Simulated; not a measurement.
# Relaxation around Pt on the B site in BAs

Pt on the B site in BAs, a crystal with space group F4̄3m: neutral, in a supercell of 54 atoms whose total spin moment was set to 1 μB. The atoms were relaxed with r²SCAN.

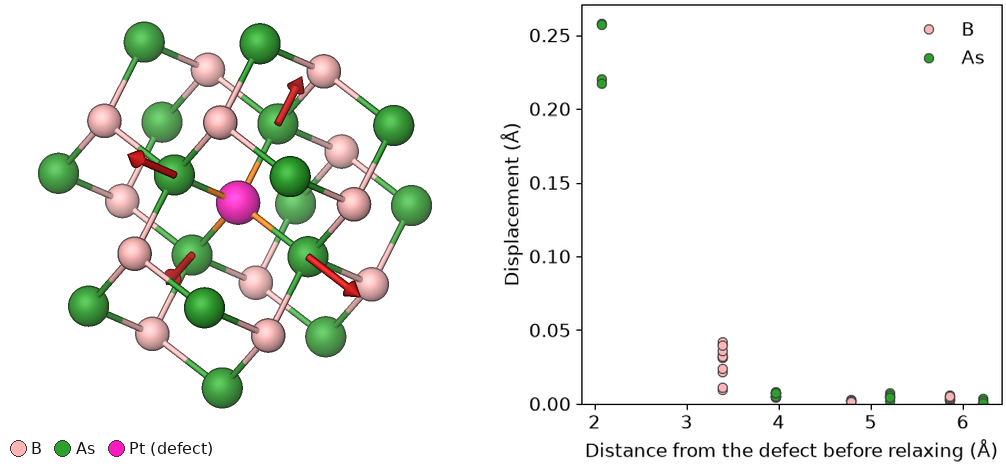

Left: the surroundings of the defect before relaxing, with arrows 6 times as long as the displacements. Right: how far each other atom moves.

The nearest neighbours of the Pt atom are four As. Their distance from it grows from 2.07 to 2.31 Å on average. The largest displacement of another atom is 0.26 Å; beyond 5.1 Å, half the shortest distance between a defect and its periodic image, no atom moves by more than 0.01 Å.

The run (relaxation of atoms, r2SCAN, spin-polarised, B26As27Pt, 54 atoms, k-mesh 2×2×2, cutoff 500 eV) took 27 min on 4 threads of Arm Neoverse V2, shared host.
